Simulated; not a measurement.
A series of calculations on SiHS2

Part 1: Relaxation

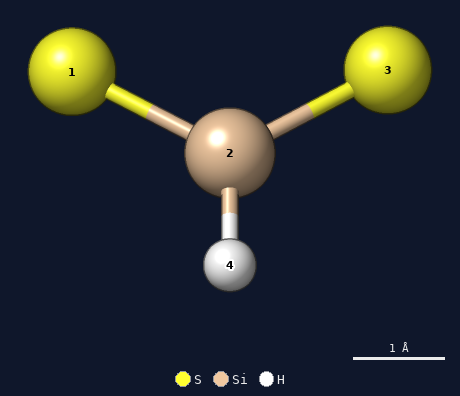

This is the input geometry for a relaxation of SiHS2 (multiplicity 2). A ball-and-stick model, seen at a tilt.

The run was meant to prepare an end point of a later path (hydrogen shift) calculation, from a guessed geometry; whether the relaxed structure still is that end point isn't judged here.

Method: UKS r2SCANh-D4/6-31G*.

The input:
```yaml
crystal:
  periodic: [false, false, false]
  atoms:
    - { symbol: S, position_ang: [-1.5972, -0.48071, 1.02404] }
    - { symbol: Si, position_ang: [0.14023, -0.00354, 0.07887] }
    - { symbol: S, position_ang: [0.08038, 0.38679, -1.91705] }
    - { symbol: H, position_ang: [1.37659, 0.09745, 0.81414] }
magnetization:
  spin_polarized: true
  initial_magnetization: 1
basis:
  gaussian: { orbitals: "6-31G*" }
hamiltonian:
  xc: r2scanh
  dispersion: d4
relax:
  f_tol: 0.02
  max_steps: 50
```

Run as
```bash
dft run input.yaml --threads 2 --pin off --max-ram 3072MiB --backend cpu --events-out ev --progress --plain --runs-dir out
```

What does the optimiser find from here?

Answer. The energy falls by 1.11 kcal/mol in 2 geometry steps. The largest force component goes from 1.2 to 0.015 eV/Å. The largest moves after the best rigid fit, 0.069 Å, are those of S1 and S3. By element the largest moves are S 0.069 Å, H 0.051 Å, Si 0.017 Å. Some distances before and after: Si2–H4 1.442 → 1.481 Å, S1–Si2 2.035 → 2.003 Å. Among the angles between lasting bonds that change: S1–Si2–S3 118.4° → 114.6°. The run took 22 s on 2 threads of Arm Neoverse V1, on a shared host, peak memory 0.19 GiB.

Final geometry:

```xyz
4

S    -1.5929   -0.4705    0.9555
Si    0.1472    0.0093    0.0867
S     0.0249    0.3660   -1.8807
H     1.4208    0.0952    0.8386
```

The end point in the same view:

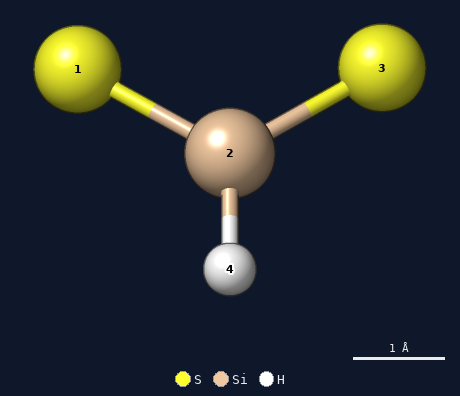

Part 2: Relaxation

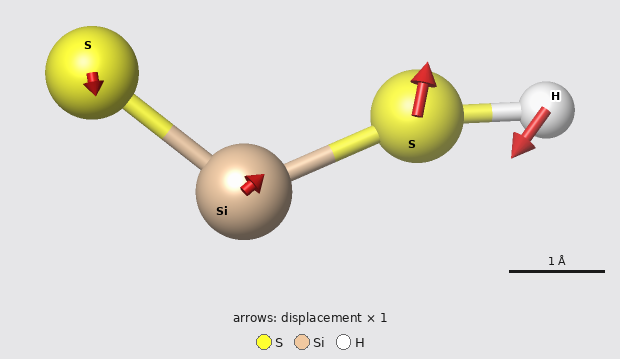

This is a relaxation of SiHS₂ (multiplicity 2). The starting structure is drawn; red arrows show the displacements, at their true length. The two geometries are superimposed by the best rigid fit.

The picture is a ball-and-stick view, seen at a tilt.

The run was meant to prepare an end point of a later path (hydrogen shift) calculation, from a guessed geometry; whether the relaxed structure still is that end point isn't judged here.

These are results of UKS r2SCANh-D4/6-31G*, not measurements.

The input:
```yaml
crystal:
  periodic: [false, false, false]
  atoms:
    - { symbol: S, position_ang: [-1.5972, -0.48071, 1.02404] }
    - { symbol: Si, position_ang: [0.14023, -0.00354, 0.07887] }
    - { symbol: S, position_ang: [0.08038, 0.38679, -1.91705] }
    - { symbol: H, position_ang: [0.51778, 0.72962, -3.1802] }
magnetization:
  spin_polarized: true
  initial_magnetization: 1
basis:
  gaussian: { orbitals: "6-31G*" }
hamiltonian:
  xc: r2scanh
  dispersion: d4
relax:
  f_tol: 0.02
  max_steps: 50
```

Command:
```bash
dft run input.yaml --threads 2 --pin off --max-ram 3072MiB --backend cpu --events-out ev --progress --plain --runs-dir out
```

What happened in the run?

Answer. After 8 geometry steps the energy has fallen by 1.483 eV. The largest force component goes from 2.4 to 0.01 eV/Å. H4 moves most after the best rigid fit: 0.65 Å. Largest moves by element: H 0.65 Å, S 0.60 Å, Si 0.29 Å. Some distances before and after: Si2–S3 2.035 → 2.139 Å, S1–Si2 2.035 → 1.963 Å, S3–H4 1.380 → 1.347 Å. Bond angles that change, for instance: Si2–S3–H4 159.4° → 95.8°, S1–Si2–S3 118.4° → 121.3°. The run took 30 s on 2 threads of Arm Neoverse V1, on a shared host, peak memory 0.18 GiB.

Part 3: Path

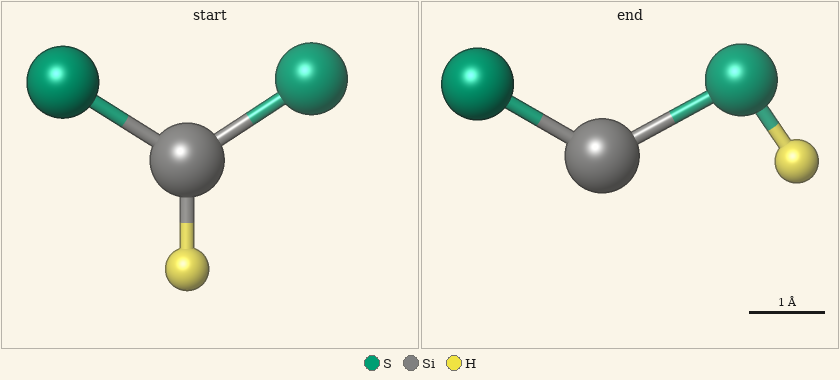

The two relaxed end points of a path for SiHS₂ (multiplicity 2). The picture is a ball-and-stick view, seen face on.

Theory: UKS r2SCANh-D4/6-31G* in the program.

Set-up: 7 movable images; climbing image; force threshold 0.05 eV/Å; iteration limit 60.

Start:
```xyz
4

S    -1.5929   -0.4705    0.9555
Si    0.1472    0.0093    0.0867
S     0.0249    0.3661   -1.8807
H     1.4208    0.0951    0.8385
```

End:
```xyz
4

S    -2.2583   -0.5581    0.7859
Si   -0.3274   -0.2055    0.7600
S     0.6813    0.3249   -1.0500
H     1.9043    0.4387   -0.4959
```

What barrier does the band find between them, and by what path?

The energy climbs by 115.7 kJ/mol to image 4 and then falls by 126.6 kJ/mol, so the end point sits at −10.9 kJ/mol. A hydrogen atom shifts from one atom to another. Breaking: Si2–H4 (1.48 → 1.66 at the top → 2.64 Å). Forming: S3–H4 (3.07 → 1.69 at the top → 1.35 Å). The band converged in 6 iterations. The largest component of the band force went from 2.9 to 0.039 eV/Å. The climbing image converged on the top of the path. Its vibrational analysis gives one imaginary mode (1382i cm⁻¹), as a transition state must have.

Energies of the converged images:

```json
{"image": "0", "path (Å)": "0.00", "E (kJ/mol)": "0.0"}
{"image": "1", "path (Å)": "0.33", "E (kJ/mol)": "12.2"}
{"image": "2", "path (Å)": "0.66", "E (kJ/mol)": "34.1"}
{"image": "3", "path (Å)": "1.00", "E (kJ/mol)": "76.3"}
{"image": "4", "path (Å)": "1.33", "E (kJ/mol)": "115.7"}
{"image": "5", "path (Å)": "1.62", "E (kJ/mol)": "73.6"}
{"image": "6", "path (Å)": "1.92", "E (kJ/mol)": "26.0"}
{"image": "7", "path (Å)": "2.21", "E (kJ/mol)": "-2.0"}
{"image": "8", "path (Å)": "2.51", "E (kJ/mol)": "-10.9"}
```

The geometry at the top of the path:

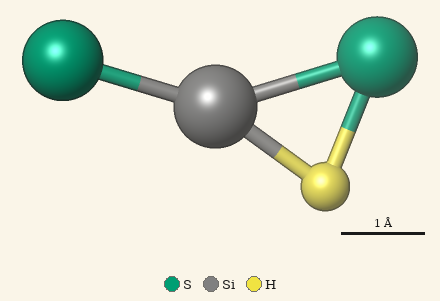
